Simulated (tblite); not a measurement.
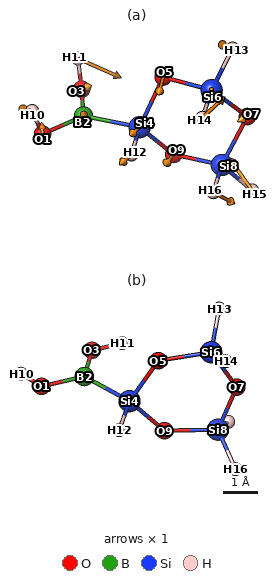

The structure of BSi$_{3}$H$_{7}$O$_{5}$ before (top) and after (bottom) a relaxation, at one scale. The orange arrows give the displacements, at their true length.

A ball-and-stick model, seen at a tilt.

All numbers below come from GFN2-xTB geometry optimisation, gas phase in tblite 0.8.0. 

**Summarise the run.**

The largest move after the best rigid fit is that of H11, 1.46 Å. By element the largest moves are H 1.46 Å, O 1.01 Å, Si 0.71 Å, B 0.29 Å. Some distances before and after: B2–O3 1.480 → 1.362 Å, O1–B2 1.460 → 1.349 Å, O5–Si6 1.727 → 1.620 Å, Si8–O9 1.721 → 1.620 Å. Bond angles that change, for instance: Si4–O9–Si8 105.3° → 131.8°, Si4–O5–Si6 105.5° → 131.5°, Si6–O7–Si8 105.9° → 130.3°. Among other motions, torsion angles change about O1–B2 by about 90°, B2–O3 by about 90°, O7–Si8 by about 55°. The energy falls by 322.1 kJ/mol in 118 geometry steps. Cost: 1.9 s on 1 thread of Arm Neoverse N1, on a shared host.
